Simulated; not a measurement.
# Ga$_{3}$O: single-point calculation

The run: single-point calculation of Ga$_{3}$O (8 atoms in the cell). Method and program: DFT PBE, scalar-relativistic, plane waves, PAW, spin-polarised.

The structure was made by swapping elements on the sites of another compound; it need not be a known phase. It belongs to a series of runs on one base structure; here: anti-AlF3 type (R-3c, No. 167). Figures and captions count atoms from 1; the log counts them from 0 in places.

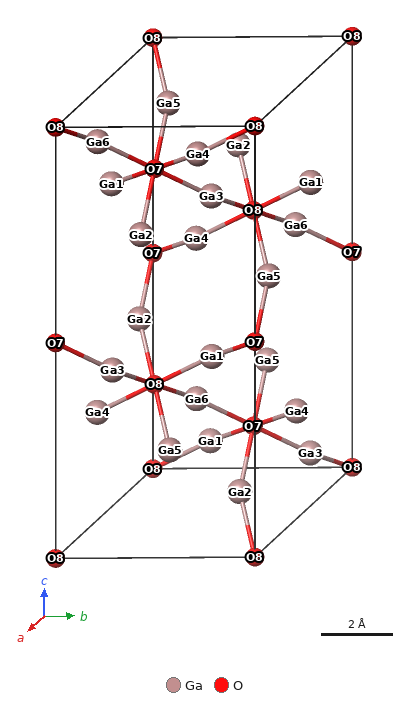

Figure 1. The structure (ball-and-stick view of the cell 3 times as large as that of the calculation, set on its symmetry axes, seen at an oblique angle; atoms are numbered from 1 in the order of the input). Near neighbours in the crystal (not all of them lie inside the picture): Ga has 2 O at 2.06 Å; O has 6 Ga at 2.06 Å.

## Results in brief

| quantity | value |
| --- | --- |
| outcome | converged |
| space group (tolerance 0.01 Å) | R-3c (167) |
| electrons treated | 90 |
| free energy | −23826.3871 eV |
| Fermi energy | 9.185 eV |
| gap on the k-point mesh | none (metallic) |
| net moment of the cell | 0.00 μB |
| integrated absolute moment | 0.00 μB |
| pressure | 17.75 GPa |
| largest force (length of the vector) | 1.182 eV/Å |
| hardware | 1 thread of Arm Neoverse V1, 24 GiB of memory available, shared host |
| wall time | 53 s |
| peak memory | 0.61 GiB |

## Notes

Warnings of the run: some starting moments were not kept. The cell is under a pressure of 17.8 GPa at this level, so it is not at its equilibrium volume.

## The input
```yaml
crystal:
  lattice:
    - [2.8274870402, 1.6324504037, 4.7583322213]
    - [-2.8274870402, 1.6324504037, 4.7583322213]
    - [0.0, -3.2649008075, 4.7583322213]
  atoms:
    - { symbol: Ga, position: [0.1775, 0.3225, 0.75] }
    - { symbol: Ga, position: [0.75, 0.1775, 0.3225] }
    - { symbol: Ga, position: [0.3225, 0.75, 0.1775] }
    - { symbol: Ga, position: [0.8225, 0.6775, 0.25] }
    - { symbol: Ga, position: [0.25, 0.8225, 0.6775] }
    - { symbol: Ga, position: [0.6775, 0.25, 0.8225] }
    - { symbol: O, position: [0.5, 0.5, 0.5], spin: 1.0 }
    - { symbol: O, position: [0.0, 0.0, 0.0], spin: 1.0 }
basis:
  ecutwfc: 420
kpoints:
  mp_grid: { grid: [6, 6, 6] }
hamiltonian:
  xc: pbe
scf:
  occupations: { method: gaussian, width: 0.1 }
  lower_state_search: "off"
output:
  forces: true
  stress: true
  eigenvalues: true
  populations: true
magnetization:
  spin_polarized: true
```

Run as:
```bash
dft run input.yaml --threads 1 --pin off --max-ram 2560MiB --backend cpu --events-out ev --progress --plain --runs-dir out
```

## What the program printed
```
Engine: dft, aarch64-unknown-linux-gnu
Pseudopotentials: kind: paw
Pseudopotential: Ga, paw, valence charge 13, recommended cutoff 420 eV (normal), Ga.paw
Pseudopotential: O, paw, valence charge 6, recommended cutoff 420 eV (normal), O.paw
Functional definition: PBE
  parameter kappa = 0.804
  parameter beta = 0.06672455060314922
  exchange = pbe_x(kappa = kappa, mu = beta*pi^2/3)
  correlation = pbe_c(beta = beta)
Crystal: 8 atoms, lattice volume = 131.779 Å³
Basis set: ecut = 420 eV, 2607 PW (Γ), exchange–correlation on 80×80×80 points (8 copies of the dense FFT grid, shifted against one another)
Bands: 56, of which v1, the nominal top of the filled ones, is band 45 counted from 1 (44 counted from 0)
Symmetry: 12 space group operations
Space group: R-3c (ITA 167), of the structure as read, at distance tolerance 5.1e-5 Å
Magnetic group: BNS 167.103 (UNI 1333), of the structure as read, at distance tolerance 5.1e-5 Å
k-points: 32 of 216
Non-local potential: Ga, projectors of the file, l = 0: 2, l = 1: 2, l = 2: 3, l = 3: 1
Non-local potential: O, projectors of the file, l = 0: 2, l = 1: 2, l = 2: 1
PAW form: soft (Blöchl's): semilocal exchange-correlation on the pseudo side does not see the compensation charge
PAW one-centre angular grid: Ga, 590 points (default); XC on 64 Gauss nodes
PAW one-centre angular grid: O, 110 points (default); XC on 64 Gauss nodes
Initial density: superposition of atomic densities (chi_scale 0.1, normalization cell, long waves kept (reshape's long-wave potential 0.07 eV rms))
Starting moments: Σ|m| = 2 μB on 2 of 8 sites
Initial wavefunctions: pseudopotential atomic-orbital guess
Functional: x = pbe(κ = 0.804, μ = 0.2195149727645171), c = pbe(β = 0.06672455060314922)
SCF iter   1: F=—  HF=-23827.223377 eV  |F-HF|=—  |Δ(HF+E_count)|=         —  Δρ=5.86e-2 (↑5.86e-2 ↓1.88e-2)  dr2=7.12e0  dr2_m=8.55e-1  M=0.408 μB ∫|m|=0.625 μB  β_m=0.30  ethr=3.10e-3  ⟨swp⟩=6.1  Hψ=12256  notcnv=0  defer=6
preconditioner: auto → Kerker (q_TF=auto, 2.560 Å⁻¹)  [metal: Δε(μ)=0.022 eV  Ē_g=16.171 eV  σ=0.100 eV  W_gap=0.12  n_scr=32 (ndim 8)  ℏωp=30.7 eV  f_vac=0.011  D(μ)=3.03/eV (n_scr^D=14)]
spin=Collinear: Kerker preconditioning applied to the charge; magnetization (m = ρ↑ − ρ↓) channel mixes plain (no charge-response kernel on spin).
SCF iter   2: F=—  HF=-23826.345581 eV  |F-HF|=—  |Δ(HF+E_count)|=   8.78e-1  Δρ=3.07e-2 (↑3.07e-2 ↓1.90e-2)  dr2=1.26e0  dr2_m=5.76e-1  M=0.281 μB ∫|m|=0.474 μB  β_m=0.30  ethr=3.10e-3  ⟨swp⟩=2.0  Hψ=5186  notcnv=0  defer=258
SCF iter   3: F=—  HF=-23826.307629 eV  |F-HF|=—  |Δ(HF+E_count)|=   3.80e-2  Δρ=1.99e-2 (↑1.82e-2 ↓1.99e-2)  dr2=4.02e-1  dr2_m=3.66e-1  M=0.206 μB ∫|m|=0.374 μB  β_m=0.30  ethr=1.40e-3  ⟨swp⟩=2.0  Hψ=4074  notcnv=0  defer=262
SCF iter   4: F=—  HF=-23826.270889 eV  |F-HF|=—  |Δ(HF+E_count)|=   3.67e-2  Δρ=1.50e-2 (↑1.35e-2 ↓1.50e-2)  dr2=3.31e-2  dr2_m=2.30e-1  M=0.157 μB ∫|m|=0.295 μB  β_m=0.30  ethr=4.47e-4  ⟨swp⟩=2.6  Hψ=7300  notcnv=0  defer=262
SCF iter   5: F=—  HF=-23826.319249 eV  |F-HF|=—  |Δ(HF+E_count)|=   4.84e-2  Δρ=1.11e-2 (↑1.09e-2 ↓1.11e-2)  dr2=1.90e-2  dr2_m=1.40e-1  M=0.122 μB ∫|m|=0.238 μB  β_m=0.30  ethr=3.68e-5  ⟨swp⟩=1.5  Hψ=3839  notcnv=0  defer=257
SCF iter   6: F=—  HF=-23826.343606 eV  |F-HF|=—  |Δ(HF+E_count)|=   2.44e-2  Δρ=8.88e-3 (↑8.88e-3 ↓8.02e-3)  dr2=1.96e-3  dr2_m=8.60e-2  M=0.095 μB ∫|m|=0.191 μB  β_m=0.30  ethr=2.11e-5  ⟨swp⟩=2.0  Hψ=4101  notcnv=0  defer=257
SCF iter   7: F=—  HF=-23826.360308 eV  |F-HF|=—  |Δ(HF+E_count)|=   1.67e-2  Δρ=6.68e-3 (↑6.63e-3 ↓6.68e-3)  dr2=6.03e-4  dr2_m=5.33e-2  M=0.074 μB ∫|m|=0.154 μB  β_m=0.30  ethr=2.17e-6  ⟨swp⟩=2.0  Hψ=5885  notcnv=0  defer=257
Mixer restart at iter 7: flushing history
spin-set hold released at iteration 7 (site moments contracting): the magnetisation degrees of freedom join the quasi-Newton model from the next iteration; the mixer history was flushed
SCF iter   8: F=—  HF=-23826.370617 eV  |F-HF|=—  |Δ(HF+E_count)|=   1.03e-2  Δρ=5.24e-3 (↑5.23e-3 ↓5.24e-3)  dr2=4.46e-4  dr2_m=3.30e-2  M=0.058 μB ∫|m|=0.124 μB  β_m=0.58  ethr=6.70e-7  ⟨swp⟩=2.0  Hψ=6201  notcnv=0  defer=257
SCF iter   9: F=—  HF=-23826.386744 eV  |F-HF|=—  |Δ(HF+E_count)|=   1.61e-2  Δρ=6.39e-4 (↑6.39e-4 ↓6.04e-4)  dr2=7.81e-5  dr2_m=4.58e-4  M=0.006 μB ∫|m|=0.020 μB  β_m=0.82  ethr=4.95e-7  ⟨swp⟩=3.0  Hψ=7168  notcnv=0  defer=257
SCF iter  10: F=—  HF=-23826.387035 eV  |F-HF|=—  |Δ(HF+E_count)|=   2.91e-4  Δρ=8.97e-5 (↑7.48e-5 ↓8.97e-5)  dr2=2.50e-5  dr2_m=5.02e-6  M=0.000 μB ∫|m|=0.003 μB  β_m=0.91  ethr=8.68e-8  ⟨swp⟩=2.2  Hψ=6311  notcnv=0  defer=257
SCF iter  11: F=—  HF=-23826.387058 eV  |F-HF|=—  |Δ(HF+E_count)|=   2.28e-5  Δρ=5.63e-5 (↑5.63e-5 ↓5.38e-5)  dr2=1.67e-5  dr2_m=1.04e-7  M=0.000 μB ∫|m|=0.001 μB  β_m=0.75  ethr=2.78e-8  ⟨swp⟩=2.0  Hψ=6181  notcnv=0  defer=257
SCF iter  12: F=—  HF=-23826.387051 eV  |F-HF|=—  |Δ(HF+E_count)|=   6.88e-6  Δρ=2.10e-5 (↑2.10e-5 ↓1.96e-5)  dr2=4.58e-6  dr2_m=9.42e-8  M=0.000 μB ∫|m|=0.000 μB  β_m=0.88  ethr=1.85e-8  ⟨swp⟩=2.0  Hψ=6083  notcnv=0  defer=257
SCF iter  13: F=—  HF=-23826.387052 eV  |F-HF|=—  |Δ(HF+E_count)|=   1.62e-6  Δρ=1.61e-5 (↑1.61e-5 ↓1.07e-5)  dr2=7.99e-7  dr2_m=1.43e-8  M=-0.000 μB ∫|m|=0.000 μB  β_m=0.82  ethr=5.09e-9  ⟨swp⟩=3.0  Hψ=6295  notcnv=0  defer=257
SCF iter  14: F=—  HF=-23826.387052 eV  |F-HF|=—  |Δ(HF+E_count)|=   5.95e-8  Δρ=7.15e-6 (↑5.16e-6 ↓7.15e-6)  dr2=2.00e-7  dr2_m=3.08e-9  M=-0.000 μB ∫|m|=0.000 μB  β_m=0.83  ethr=8.87e-10  ⟨swp⟩=2.0  Hψ=6197  notcnv=0  defer=257
iter 15 did not close the SCF: its close was put off for a magnetic moment that had not settled (scf_convergence_deferred on its scf_iter line)
SCF iter  15: F=-23826.387052 eV  HF=-23826.387052 eV  |F-HF|=3.27e-9  |Δ(HF+E_count)|=   2.61e-8  Δρ=1.12e-6 (↑7.88e-7 ↓1.12e-6)  dr2=5.77e-9  dr2_m=3.16e-10  M=-0.000 μB ∫|m|=0.000 μB  β_m=0.91  ethr=1.11e-10  ⟨swp⟩=10.0  Hψ=12809  notcnv=0
SCF iter  16: F=-23826.387052 eV  HF=-23826.387052 eV  |F-HF|=1.71e-10  |Δ(HF+E_count)|=  1.89e-10  Δρ=2.71e-7 (↑2.35e-7 ↓2.71e-7)  dr2=3.84e-10  dr2_m=2.56e-11  M=-0.000 μB ∫|m|=0.000 μB  ethr=6.41e-12  ⟨swp⟩=1.0  Hψ=7969  notcnv=0
WARN: the starting moments were not kept: the SCF closed with an absolute magnetisation of 1.6e-5 μB, where they sum to 2 μB in size (2 sites). That is at most 0.1 of that sum. Measured as dr2_m measures the in/out step, that magnetisation stands 1.0e-11 eV from none, at or under the dr2_threshold of 1.0e-7 eV: it is no larger than a step whose dr2_m would equal this threshold. The system may hold no moment; this SCF shows only that its start led to no more than that. To try another start: raise the starting moments (crystal.atoms[].spin, magnetization.per_species, magnetization.initial_magnetization, or on a non-collinear deck that types none of these the spinor_matrix: blocks that start its atoms; where the total moment is fixed, keep their sum and leave initial_magnetization as it is; typed ones take the place of any that the run laid by itself, positive ones on a crystal's lanthanoids without a Hubbard term where scf.initial_density.shell_occupations: [] is typed) or, if the notice of its spin-set hold's release reads "site moments contracting" or "site moments show no strong build", lengthen the hold (scf.mixing.spin_hold: { on: { confirm: 4 } }). Each may lead to a state that holds a moment. A second SCF, from the converged charge density, with the starting moments and any scf.initial_density.shell_occupations laid on it anew, would have followed, and was not run: the deck does not ask for one (magnetization.retry_lost_moments is false, the default). To let it run, set magnetization.retry_lost_moments: true and run the deck again, where that key's refused combinations let it; where memory then withholds it, that run's warning says so.
SCF 1 converged in 16 iterations: F = -23826.387052 eV  dr2 = 3.84e-10
  greatest PAW one-centre occupation: 0.996 electrons in one spin orbital (limit 2), on the Ga atom at site 3 (counted from 0), in its partial waves of l = 2
```

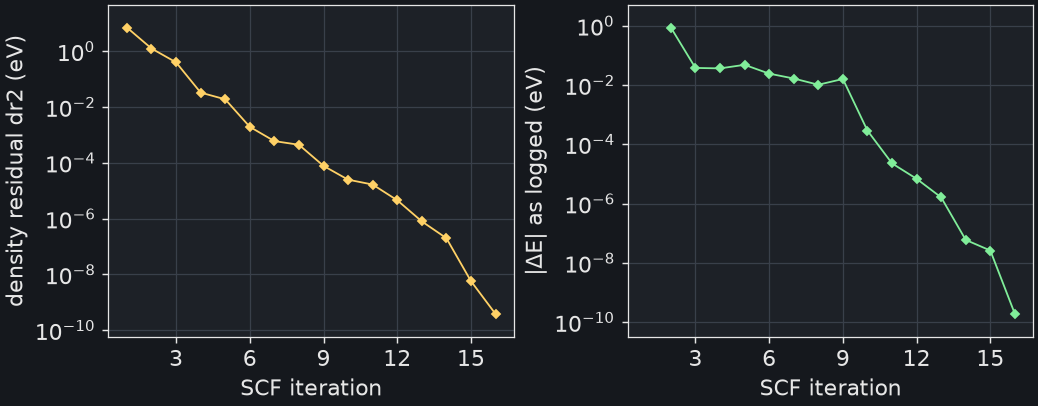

Figure 2. Convergence of the self-consistent field: density residual dr2 and size of the energy change against the SCF iteration. The residual falls at every step.

```
SCF converged after 16 iterations
Magnetization: -0.0000 μB (45.0000 up, 45.0000 down)
Absolute magnetization: 0.0000 μB (∫|ρ↑−ρ↓|, with the PAW one-centre terms)
Spin contamination: 0.0000 ħ² per cell (⟨S²⟩ above its minimum at these occupations)
Per-site moments (μB) at R_I (Å): [(-8.925880964623885e-8, 0.8501994636334844), (-8.92588097881993e-8, 0.8501994636334844), (-8.925880972223205e-8, 0.8501994636334844), (-8.92588097070158e-8, 0.8501994636334842), (-8.925880973499914e-8, 0.8501994636334842), (-8.925880986784776e-8, 0.8501994636334844), (-7.471793521972156e-7, 0.8501994636334842), (-7.471793521978011e-7, 0.8501994636334844)]
Free energy (F): -23826.387052 eV
Harris-Foulkes:  -23826.387052 eV  (|F-HF|=1.71e-10)
Internal energy: -23826.375925 eV  (E = F + TS)
E sigma→0 (E₀):  -23826.381489 eV
Entropy (-TS):   -0.011127 eV (-1.391 meV/atom)
Fermi energy:    9.184539 eV
--- Per-component energies (eV) ---
  E_band       = -286.504721
  E_kinetic    = 1051.970106
  E_local      = -12602.365501  (includes V_loc(G=0)·N_el)
  E_nonlocal   = 2639.514485
  E_hartree    = 5840.662031
  E_xc         = -566.270321
  E_vxc        = -540.463174  (∫ρ·V_xc dr)
  E_paw        = -12236.049292  (= ΣΔE_a)
  E_vpaw       = -2516.489452  (= ΣTr[D̂ρ^β])
  E_aug_tail   = 0.003838  (compensation charges beyond the density's cutoff)
  E_ewald      = -7953.841271
  E_smearing   = -0.011127  (= −TS)
  E_closure    = -0.000000  (closes the sum)
  Σ components = -23826.387052   (vs F -23826.387052, Δ=0.00e0)
--- Forces (eV/Å), atoms counted from 1 ---
  atom   1  Ga    -1.18195162    -0.00000000    -0.00000000
  atom   2  Ga     0.59097581    -1.02360013    -0.00000000
  atom   3  Ga     0.59097581     1.02360013     0.00000000
  atom   4  Ga     1.18195162     0.00000000    -0.00000000
  atom   5  Ga    -0.59097581     1.02360013     0.00000000
  atom   6  Ga    -0.59097581    -1.02360013    -0.00000000
  atom   7  O      0.00000000     0.00000000    -0.00000000
  atom   8  O      0.00000000     0.00000000     0.00000000
  max |Σ_I F_I| component: 1.11e-16 eV/Å
--- Stress (GPa, compression-positive) ---
       17.725827       0.000000      -0.000000
        0.000000      17.725827      -0.000000
        0.000000      -0.000000      17.807548
  P = ⅓ Tr σ = 17.7531 GPa (177.531 kbar)
--- Band table (eV; the first three rows and the last of 64) ---
  k-point 0 ↑: bands = ["-12.3095", "-11.7251", "-6.1930", "-6.1930", "-6.1559", "-5.9961", "-5.9961", "-5.9827", "-5.8815", "-5.8591", "-5.8591", "-5.8537", "-5.8537", "-5.8521", "-5.7875", "-5.7830", "-5.7830", "-5.7680", "-5.7680", "-5.7338", "-5.7338", "-5.7130", "-5.7085", "-5.7085", "-5.6987", "-5.6490", "-5.6260", "-5.6260", "-5.6087", "-5.6087", "-5.5559", "-5.3728", "0.9490", "0.9490", "0.9760", "1.4782", "1.8885", "1.9202", "1.9202", "6.3467", "6.3467", "6.6360", "7.5801", "7.5801", "9.7205", "9.9034", "9.9034", "10.9209", "11.4356", "11.4356", "11.5413", "12.4636", "15.2204", "15.4784", "15.4784", "17.1032"]
  k-point 1 ↑: bands = ["-12.2731", "-11.7676", "-6.1683", "-6.1542", "-6.1394", "-5.9938", "-5.9818", "-5.9767", "-5.8881", "-5.8731", "-5.8635", "-5.8513", "-5.8354", "-5.8164", "-5.8020", "-5.7966", "-5.7784", "-5.7768", "-5.7657", "-5.7465", "-5.7378", "-5.7153", "-5.7116", "-5.7102", "-5.6907", "-5.6564", "-5.6390", "-5.6288", "-5.6143", "-5.6122", "-5.5628", "-5.3949", "0.8258", "0.8398", "0.9833", "1.0725", "1.7617", "1.7845", "2.7287", "6.3748", "6.5831", "6.8823", "7.6613", "7.7321", "9.1395", "9.7158", "9.7683", "10.9149", "11.3798", "11.6351", "11.7941", "13.5059", "14.1861", "14.9578", "15.8316", "16.0105"]
  k-point 2 ↑: bands = ["-12.1719", "-11.8808", "-6.1044", "-6.1007", "-6.0672", "-5.9957", "-5.9564", "-5.9464", "-5.9238", "-5.8995", "-5.8672", "-5.8509", "-5.8433", "-5.8124", "-5.7969", "-5.7826", "-5.7668", "-5.7589", "-5.7572", "-5.7472", "-5.7325", "-5.7259", "-5.7197", "-5.7034", "-5.6922", "-5.6854", "-5.6614", "-5.6456", "-5.6233", "-5.6201", "-5.5791", "-5.4625", "0.4851", "0.5965", "1.0428", "1.0754", "1.4760", "1.4930", "3.9263", "6.2049", "7.1545", "7.4461", "7.7220", "8.0319", "8.4408", "9.2247", "9.6726", "10.3137", "11.4753", "11.5818", "12.8926", "13.5702", "14.2759", "15.2758", "16.2659", "16.3512"]
  k-point 31 ↓: bands = ["-12.0294", "-12.0294", "-6.0039", "-6.0039", "-6.0039", "-6.0039", "-5.9930", "-5.9930", "-5.8777", "-5.8777", "-5.8777", "-5.8777", "-5.7896", "-5.7896", "-5.7796", "-5.7796", "-5.7796", "-5.7796", "-5.7562", "-5.7562", "-5.7203", "-5.7203", "-5.7194", "-5.7194", "-5.7194", "-5.7194", "-5.6904", "-5.6904", "-5.6904", "-5.6904", "-5.5101", "-5.5101", "0.4238", "0.4238", "1.2405", "1.2405", "1.2405", "1.2405", "5.1358", "5.1358", "7.8145", "7.8145", "7.8145", "7.8145", "8.8622", "8.8622", "10.3605", "10.3605", "10.3605", "10.3605", "14.6927", "14.6927", "14.7387", "14.7387", "14.7387", "14.7387"]
--- Löwdin populations: 8 sites ---
  site symbol       q [e]    m [muB]
     0     Ga     12.7534    -0.0000
     1     Ga     12.7534    -0.0000
     2     Ga     12.7534    -0.0000
     3     Ga     12.7534    -0.0000
     4     Ga     12.7534    -0.0000
     5     Ga     12.7534    -0.0000
     6      O      6.6302    -0.0000
     7      O      6.6302    -0.0000
  spilling = 0.002437 (of n_electrons = 90.000000)
```

## File populations.tsv
```
# site	symbol	l	j	q_up	q_dn
# orbitals = lowdin
# n_electrons = 90.000000
# spilling = 0.002437
0	Ga	0_4S	-	0.641494	0.641494
0	Ga	1_4P	-	0.740920	0.740920
0	Ga	2_3D	-	4.994269	4.994269
1	Ga	0_4S	-	0.641494	0.641494
1	Ga	1_4P	-	0.740920	0.740920
1	Ga	2_3D	-	4.994269	4.994269
2	Ga	0_4S	-	0.641494	0.641494
2	Ga	1_4P	-	0.740920	0.740920
2	Ga	2_3D	-	4.994269	4.994269
3	Ga	0_4S	-	0.641494	0.641494
3	Ga	1_4P	-	0.740920	0.740920
3	Ga	2_3D	-	4.994269	4.994269
4	Ga	0_4S	-	0.641494	0.641494
4	Ga	1_4P	-	0.740920	0.740920
4	Ga	2_3D	-	4.994269	4.994269
5	Ga	0_4S	-	0.641494	0.641494
5	Ga	1_4P	-	0.740920	0.740920
5	Ga	2_3D	-	4.994269	4.994269
6	O	0_2S	-	0.894131	0.894131
6	O	1_2P	-	2.420986	2.420986
7	O	0_2S	-	0.894131	0.894131
7	O	1_2P	-	2.420986	2.420986
```

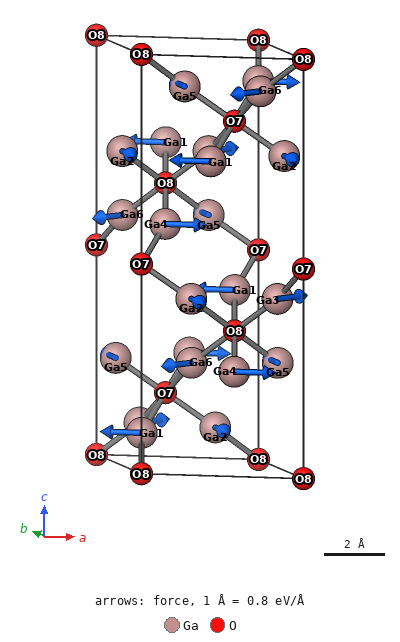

Figure 3. Forces on the atoms as blue arrows (ball-and-stick view of the cell 3 times as large as that of the calculation, set on its symmetry axes, seen slightly off an axis; atoms are numbered from 1 in the order of the input). The largest act on all 6 Ga atoms (1.18 eV/Å). The geometry is not a stationary point of this energy.
